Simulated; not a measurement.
# GeF2 (model cell, started as rutile): following an unstable mode, part 3 of 3

Aim: this structure of GeF2 (model cell, started as rutile) is to be tested for unstable modes, and one is followed downhill.

DFT PBE, scalar-relativistic, plane waves, PAW.

So far. Step 4 (The mode frozen in, largest atomic shift 0.32 Å): The run ends at a pressure of 5.99 GPa, with forces up to 0.75 eV/Å. Step 5 (Energy along the mode, all amplitudes (two of the runs …): The lowest of the steps tried is at 0.32 Å, 48.4 meV/atom below the parent; the bottom of the well need not coincide with a step.

The structure was built from a prototype and need not be the compound's stable phase.

**6. Relaxation from the frozen mode (continued)**

The steps of the relaxation (22 of 68):

```tsv
step	energy less that of the first step (eV)	largest force component (eV/Å)	pressure (GPa)	volume (Å³)
1	0.0000	0.5379	5.99	194.81
4	-0.6013	0.2142	-1.28	219.24
7	-0.7479	0.2579	-0.24	211.00
11	-0.7833	0.0085	-0.01	208.80
14	-0.7839	0.0150	-0.02	208.72
17	-0.7835	0.0008	0.00	208.89
20	-0.9579	0.0827	0.38	215.02
23	-0.9569	0.0164	-0.09	225.47
27	-0.9619	0.0022	-0.01	224.66
30	-1.0736	0.0676	0.13	226.93
33	-1.0691	0.0116	0.05	232.09
36	-1.0658	0.0031	0.00	233.06
39*	-1.1081	0.0014	0.15	233.21
42	-1.1040	0.0129	0.04	238.69
46	-1.1029	0.0031	-0.01	239.09
49	-1.1261	0.0096	0.05	240.16
52	-1.1207	0.0105	0.03	242.94
55	-1.1208	0.0017	0.00	242.92
58	-1.1308	0.0027	0.00	244.86
62	-1.1336	0.0015	0.00	246.59
65*	-1.1379	0.0011	0.01	246.59
68*	-1.1379	0.0017	0.00	247.21
```

Relaxation steps marked * repeat the geometry before them on a plane-wave basis chosen anew for their cell, so energy and pressure can jump there. Other such steps can lie between the rows shown. Relaxation steps 14, 16, 25, 32, 34, 63 were tried and not accepted.

Forces are held to the 4 operations that the run works with; a distortion that breaks them can't arise in this run.

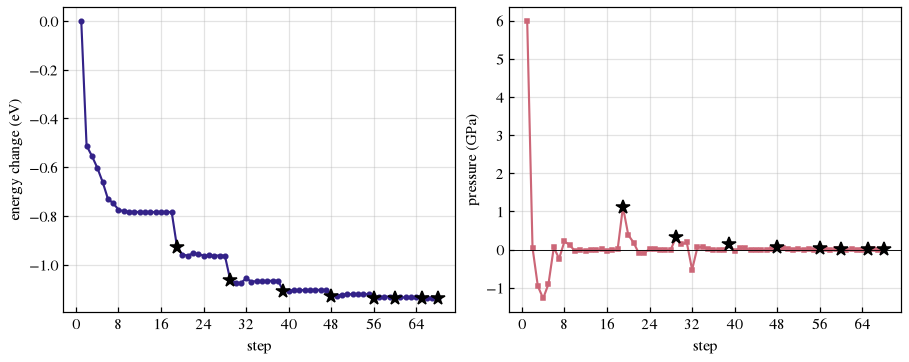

Energy and pressure along the relaxation. Stars mark steps on a basis chosen anew.

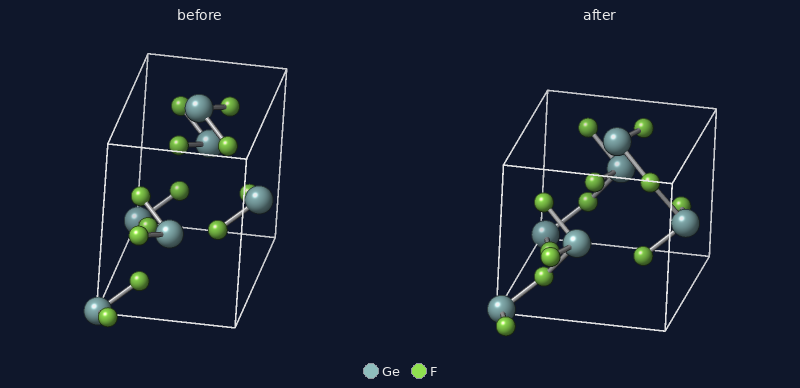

Before and after, at one scale.

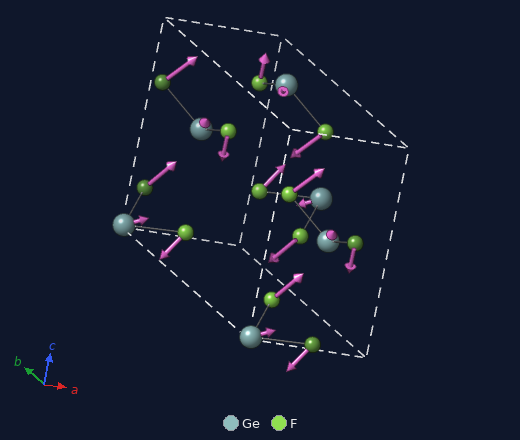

Displacements in the relaxation, exaggerated, measured against the changing cell; the longest in the cell stands for 0.72 Å. Some periodic images of atoms are drawn too.

```tsv
cell as run	before	after	change
a (Å)	5.239	6.377	+21.7 %
b (Å)	6.328	6.936	+9.6 %
c (Å)	6.328	5.647	-10.8 %
α (°)	68.23	81.72	+19.8 %
volume (Å³/atom)	16.23	20.60	+26.9 %
```

The atoms that moved most (Å, as changes of fractional coordinates times the final cell):

```tsv
atom	dx	dy	dz	length
F12	0.035	0.094	-0.710	0.717
F5	-0.035	0.094	-0.710	0.717
F7	0.035	-0.094	0.710	0.717
F9	-0.035	-0.094	0.710	0.717
F6	0.201	-0.252	0.399	0.513
F11	-0.201	-0.252	0.399	0.513
F8	-0.201	0.252	-0.399	0.513
F10	0.201	0.252	-0.399	0.513
```

The relaxed structure:

```
Ge F
1.0
    -6.37738    0.00000    0.00000
     0.00000   -5.11921   -4.68050
     0.00000   -4.37090    3.57579
Ge F
4 8
Direct
  0.96282 0.53200 0.45712
  0.03718 0.96800 0.04288
  0.46282 0.96800 0.54288
  0.53718 0.53200 0.95712
  0.73981 0.45978 0.24372
  0.62810 0.78689 0.93118
  0.26019 0.04022 0.25628
  0.37190 0.71311 0.56882
  0.23981 0.04022 0.75628
  0.12810 0.71311 0.06882
  0.87190 0.78689 0.43118
  0.76019 0.45978 0.74372
```

Numbers from this step:

| Item | Value |
| --- | --- |
| pressure | 0.003132 GPa |
| gap on the k-mesh | 4.226 eV |
| volume per atom | 20.60 Å³ |

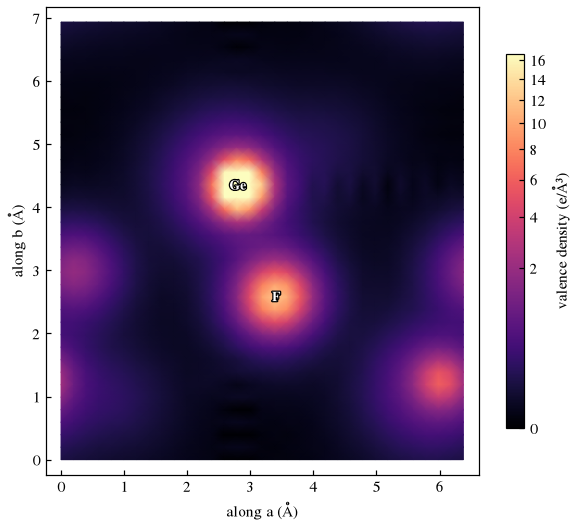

Valence density in the ab plane at fractional z = 0.043, with atoms of Ge and F within 0.2 Å of it. It is the smooth field of the valence electrons, not physical close to the nuclei. The map starts off the cell's origin, so that atoms lie inside it. The colour scale is stretched toward low values.

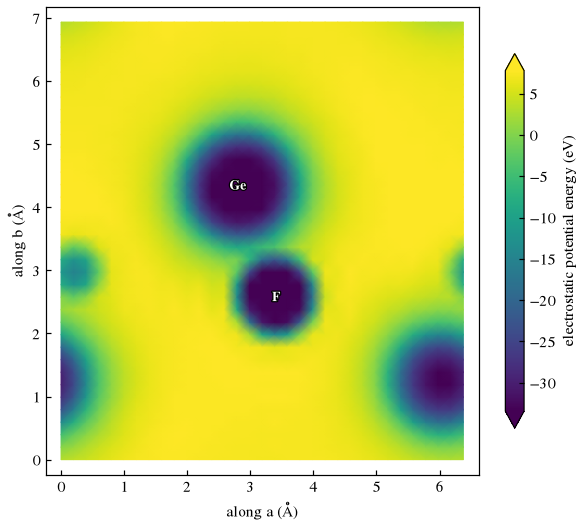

Electrostatic potential energy in the ab plane at fractional z = 0.043, with atoms of Ge and F within 0.2 Å of it. With pseudopotentials it is smooth inside the atoms' cores, unlike the true potential. The map starts off the cell's origin, so that atoms lie inside it.

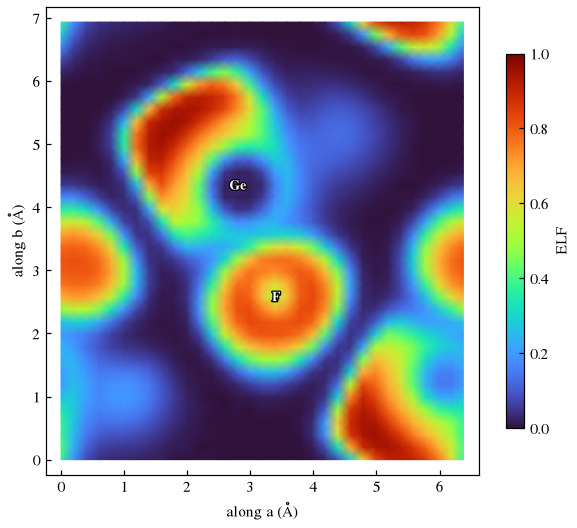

ELF in the ab plane at fractional z = 0.043, with atoms of Ge and F within 0.2 Å of it. It is the smooth field of the valence electrons, not physical close to the nuclei. The map starts off the cell's origin, so that atoms lie inside it.

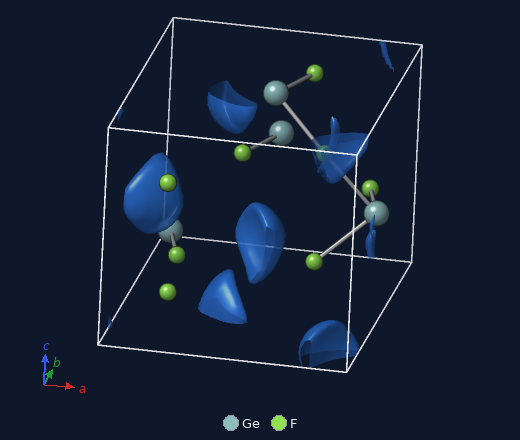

Surface of ELF = 0.85. Bonds to atoms that aren't drawn are left out.

The distorted start has space group P2_1/c; the relaxation ends in P2_1/c.

**7. Results**

```
unstable mode of the parent                                                      : q = (0, -0.5, -0.5), 216i cm⁻¹
depth at the lowest point sampled                                                : 48.4 meV/atom
largest atomic shift at that point                                               : 0.32 Å
space group reached (within 0.01 Å)                                              : P2_1/c
energy gained over the parent (first relaxation, on the mesh of the frozen mode) : 143 meV/atom
volume per atom, phase reached                                                   : 20.6 Å³
gap on the k-mesh, phase reached                                                 : 4.23 eV
```

In words: Along this mode the structure falls into P2_1/c, 143 meV/atom below the parent. At the parent's cell the well is 48.44 meV/atom deep on the steps tried, with its lowest point at a shift of 0.32 Å. Relaxing atoms and cell changes the gain by +94.82 meV/atom against the lowest step (energies at zero smearing). Most of the total comes from this relaxation. The modes of the phase reached were not computed on this path. Of the 4 patterns followed to their end from this parent, this one ends 7.05 meV/atom above the lowest, P-42_1m. Each path keeps the symmetry of its pattern, so a lower phase may lie along a pattern not tried. The program warns that the interpolation holds no quadrupole term, so branches close to Γ can be off in this crystal. The volume moved by more than a tenth on the k mesh of the start, so the energy gain is rough. The starting cell was built on a prototype and not taken from a measurement, so the phase need not exist.

Measured cost of this study's runs, whether or not they are used above (PBE, GeF2, cutoff 420 eV), all on 8 threads of Arm Neoverse V2, shared host:

| run | atoms | k-mesh | q-mesh | runs | wall time |
| --- | --- | --- | --- | --- | --- |
| DFPT phonons | 6 | 4×4×8 | 2×2×4 | 1 | 1.9 min |
| SCF | 12 | 4×4×4 | – | 2 | 1.9 to 2.7 s each |
| cell relaxation | 12 | 4×4×4 | – | 1 | 4.9 min |

[Logs are printed without paths, hosts, clocks, repeated set-up lines and the standing remarks that a program may print on its own settings, such as how far it seeks lower states.]

[Hosts, paths, dates, database ids (printed as entryN), source tags and the programs' standing remarks are cut or masked in the printed files.]
